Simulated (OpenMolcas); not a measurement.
# C2HCl2F (SMILES FC=C(Cl)Cl) at SCAN/ANO-R2 (DKH2, RICD fitting)

Aim: the vertical ionisation energy of C2HCl2F at SCAN/ANO-R2 (DKH2, RICD fitting), from 2 runs. 

Program for the calculation: OpenMolcas 26.06.

### Step 1. The system as given

C2HCl2F has 6 atoms, charge 0, and is taken as a singlet. SMILES: `FC=C(Cl)Cl`. The coordinates come from a GFN2-xTB relaxation.

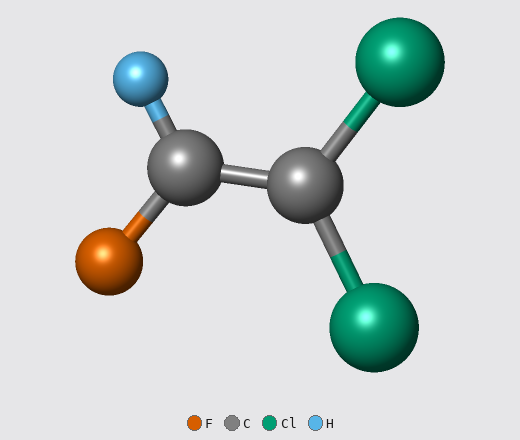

Viewed from a chosen angle; fluorine orange, carbon grey, chlorine teal, hydrogen blue.

### Step 2. The energy at SCAN/ANO-R2 (DKH2, RICD fitting)

Contents of job.input:

```
&GATEWAY
  COORD
  6
  angstrom
  F        0.377390      -1.455220       1.030310
  C        0.337900      -0.177220       0.642990
  C       -0.250130       0.193360      -0.490060
  Cl      -1.011930      -0.900910      -1.567580
  Cl      -0.276230       1.844560      -0.948520
  H        0.823010       0.495430       1.332860
  BASIS=ANO-R2
  GROUP=NoSym
  RICD

&SEWARD
  RELATIVISTIC=R02O02
  EXPERT

&SCF
  KSDFT=2
  1.0 MGGA_X_SCAN
  1.0 MGGA_C_SCAN
  PRORBITALS=0
```

Launch:

```bash
export MOLCAS_MEM=1860
pymolcas job.input > job.log
```

The program printed:

```text
--- Start Module: gateway ---
[...]
--- Stop Module: gateway /rc=_RC_ALL_IS_WELL_ ---
[...]
--- Start Module: seward ---
[...]
 ###    WARNING:  EXPERT option is ON!                                       ###
 ###############################################################################
               SEWARD will generate:
[...]
      Basis functions          191
--- Stop Module: seward /rc=_RC_ALL_IS_WELL_ ---
[...]
--- Start Module: scf ---
[...]
       Convergence after  13 Iterations
[...]
::    Total KS-DFT energy                           -1100.1049071728
[...]
      Total spin, S                                     0.0000000000
[...]
      Total electronic charge=   56.000000
      Total            charge=   -0.000000
[...]
      Dipole Moment (debye):
      Origin of the operator (angstrom)=   -0.3159    0.0530   -0.5725
                   X=  4.5225E-01               Y=  8.0380E-01               Z=  5.9923E-01           Total=  1.0999E+00
      Quadrupole Moment (debye*angstrom):
[...]
--- Stop Module: scf /rc=_RC_ALL_IS_WELL_ ---
[...]
```

Wall time 59 s (1 thread of Arm Neoverse V1, shared host); peak memory 0.46 GiB.

### Step 3. The doublet cation

Contents of job.inp:

```
&GATEWAY
 COORD
 6
 angstrom
 F        0.377390      -1.455220       1.030310
 C        0.337900      -0.177220       0.642990
 C       -0.250130       0.193360      -0.490060
 Cl      -1.011930      -0.900910      -1.567580
 Cl      -0.276230       1.844560      -0.948520
 H        0.823010       0.495430       1.332860
 BASIS=ANO-R2
 GROUP=NoSym
 RICD

&SEWARD
 RELATIVISTIC=R02O02
 EXPERT

&SCF
 UHF
 CHARGE=1
 SPIN=2
 KSDFT=2
 1.0 MGGA_X_SCAN
 1.0 MGGA_C_SCAN
 PRORBITALS=0
```

Launch:

```bash
export MOLCAS_MEM=1860
pymolcas job.inp > job.log
```

The program printed:

```text
--- Start Module: gateway ---
[...]
--- Stop Module: gateway /rc=_RC_ALL_IS_WELL_ ---
[...]
--- Start Module: seward ---
[...]
 ###    WARNING:  EXPERT option is ON!                                       ###
 ###############################################################################
               SEWARD will generate:
[...]
      Basis functions          191
--- Stop Module: seward /rc=_RC_ALL_IS_WELL_ ---
[...]
--- Start Module: scf ---
[...]
       Convergence after  23 Iterations
[...]
::    Total KS-DFT energy                           -1099.7567959921
[...]
      Total spin, S                                     0.5016375296
[...]
      Total electronic charge=   55.000000
      Total            charge=    1.000000
[...]
      Dipole Moment (debye):
      Origin of the operator (angstrom)=   -0.3159    0.0530   -0.5725
                   X=  8.9342E-01               Y=  1.1719E+00               Z=  1.2902E+00           Total=  1.9586E+00
      Center of Charge (angstrom)
[...]
--- Stop Module: scf /rc=_RC_ALL_IS_WELL_ ---
[...]
```

It took 2.1 min on 1 thread of Arm Neoverse V1, shared host; peak memory 0.46 GiB.

### Step 4. Results

Level: SCAN/ANO-R2 (DKH2, RICD fitting).

```
                                          quantity           value
                     singlet C2HCl2F: total energy  -1100.10491 Eh
                    singlet C2HCl2F: dipole moment          1.10 D
                      singlet C2HCl2F: HOMO energy        -6.44 eV
                      singlet C2HCl2F: LUMO energy        -1.25 eV
                    singlet C2HCl2F: HOMO–LUMO gap         5.19 eV
                      doublet cation: total energy  -1099.75680 Eh
doublet cation: HOMO energy (highest over α and β)       -13.78 eV
 doublet cation: LUMO energy (lowest over α and β)       -12.50 eV
                              doublet cation: ⟨S²⟩           0.753
vertical ionisation energy (to the doublet cation)        9.473 eV
```

This program's gradients are faulty for this kind of reference, so any forces in the log (doublet cation) can't be trusted; the energy can. Removing an electron at fixed nuclei costs 9.47 eV (914 kJ/mol). −ε(HOMO) before ionisation, 6.44 eV, is 3.03 eV below this ionisation energy. Mulliken charges (singlet C2HCl2F) run from -0.14 on F1 to +0.11 on H6; they depend strongly on the basis.
